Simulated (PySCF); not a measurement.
# Excited-state calculation of GeN2H5F

- system: GeN2H5F
- method: TDDFT wB97X-D/def2-SVPD, vertical, gas phase, core orbitals frozen in the response (PySCF 2.14.0)

Some settings of this run were made unusual or wrong on purpose. The geometry comes from this level: GFN2-xTB.

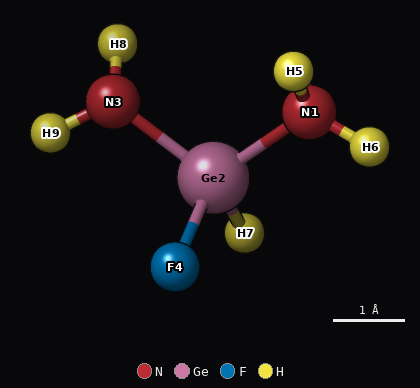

*The input geometry (ball-and-stick view, seen at a tilt; atoms are numbered from 1 in the order of the input). Sticks mark near contacts.*

**Input**
```
{"job": {"kind": "uv", "xc": "wB97X-D", "basis": "def2-SVPD", "nstates": 6, "ntriplets": 5, "tda": false, "scf": {"damp": 2.0, "max_cycle": 61}}, "charge": 0, "multiplicity": 1}
N     -1.410241     0.412296     0.510097
Ge     0.009198    -0.550348    -0.019476
N      1.400790     0.577678    -0.179332
F     -0.165301    -1.135566    -1.673707
H     -1.522082     1.309025     0.057495
H     -2.306742    -0.050119     0.547018
H      0.096694    -1.834649     0.752095
H      1.705010     1.051271     0.657667
H      2.206236     0.226405    -0.677036
```

The first line tells a small driver script what to run in PySCF; the rest is the geometry in Å.

Command:
```bash
OMP_NUM_THREADS=1 python <driver script> task.json out
```

**What the program printed**
```
damping 2.00 in the first 6 cycles
final grid: 73488 points
cycle   1  E = -2288.9137640592  dE = -4.221e-01  |g| = 7.938e-01  |ddm| = 3.471e+00
cycle   2  E = -2287.9742177449  dE =  9.395e-01  |g| = 2.481e+00  |ddm| = 1.759e+00
cycle   3  E = -2278.1062265748  dE =  9.868e+00  |g| = 8.234e+00  |ddm| = 4.646e+00
cycle   4  E = -2135.9603249066  dE =  1.421e+02  |g| = 3.230e+01  |ddm| = 2.552e+01
cycle   5  E = -1926.8644589696  dE =  2.091e+02  |g| = 1.898e+01  |ddm| = 6.173e+01
cycle   6  E = -2176.4090388915  dE = -2.495e+02  |g| = 8.621e+00  |ddm| = 1.046e+02
cycle   7  E = -1999.1440231531  dE =  1.773e+02  |g| = 1.363e+01  |ddm| = 1.437e+02
cycle   8  E = -2279.2149955240  dE = -2.801e+02  |g| = 5.994e+00  |ddm| = 1.345e+02
cycle   9  E = -2200.7774657370  dE =  7.844e+01  |g| = 1.257e+01  |ddm| = 2.657e+02
cycle  10  E = -2286.3901391260  dE = -8.561e+01  |g| = 3.774e+00  |ddm| = 2.623e+02
cycle  11  E = -2287.0628825214  dE = -6.727e-01  |g| = 4.270e+00  |ddm| = 7.795e+00
cycle  12  E = -2287.5678632764  dE = -5.050e-01  |g| = 3.276e+00  |ddm| = 1.737e+00
cycle  13  E = -2288.3348351047  dE = -7.670e-01  |g| = 2.395e+00  |ddm| = 3.469e+00
cycle  14  E = -2288.8854309480  dE = -5.506e-01  |g| = 9.446e-01  |ddm| = 1.327e+00
cycle  15  E = -2289.0197758541  dE = -1.343e-01  |g| = 3.067e-01  |ddm| = 1.364e+00
cycle  16  E = -2289.0280645796  dE = -8.289e-03  |g| = 6.498e-02  |ddm| = 3.511e-01
cycle  17  E = -2289.0286839801  dE = -6.194e-04  |g| = 2.147e-02  |ddm| = 1.352e-01
cycle  18  E = -2289.0287826725  dE = -9.869e-05  |g| = 5.224e-03  |ddm| = 2.894e-02
cycle  19  E = -2289.0287897869  dE = -7.114e-06  |g| = 1.240e-03  |ddm| = 1.367e-02
cycle  20  E = -2289.0287904546  dE = -6.676e-07  |g| = 2.441e-04  |ddm| = 6.575e-03
cycle  21  E = -2289.0287904948  dE = -4.025e-08  |g| = 8.163e-05  |ddm| = 1.531e-03
cycle  22  E = -2289.0287904985  dE = -3.707e-09  |g| = 2.264e-05  |ddm| = 4.869e-04
cycle  23  E = -2289.0287904988  dE = -2.401e-10  |g| = 5.887e-06  |ddm| = 9.832e-05
converged SCF energy = -2289.0287904988

Static polarisability (au): isotropic 45.574, principal 41.721 46.133 48.869

Singlet excitations
state   eV       nm        f      main configurations
  1   7.0200    176.6   0.04974   H->L 0.77, H->L+1 0.08
  2   7.3385    169.0   0.07611   H-1->L 0.52, H->L+1 0.21, H-1->L+1 0.10
  3   7.9279    156.4   0.01192   H->L+2 0.77
  4   8.1161    152.8   0.01570   H-1->L+1 0.38, H->L+1 0.19, H-1->L 0.18
  5   8.4829    146.2   0.06775   H->L+1 0.41, H-1->L+1 0.30
  6   8.6225    143.8   0.06297   H->L+3 0.69

Triplet excitations (Tamm-Dancoff, eV): 6.6323 6.9845 7.6150 7.8361 8.0723
```

**Outcome**

- outcome: converged
- total energy: −2289.028790 hartree
- HOMO: −9.76 eV
- LUMO: 1.95 eV
- dipole moment: 2.30 D
- mean polarisability: 45.57 a.u.
- lowest singlet excitation: 7.02 eV
- hardware: 1 CPU thread, shared host
- wall time: 23 s
- peak memory: 0.6 GiB

Some settings of this run were drawn to be unusual or wrong. It converged; results that depend on the unusual settings are not reference values. Spin–orbit coupling is left out, which matters for the heavy atoms.

Hardware used: one thread of Arm Neoverse V1. The machine was shared with other jobs.
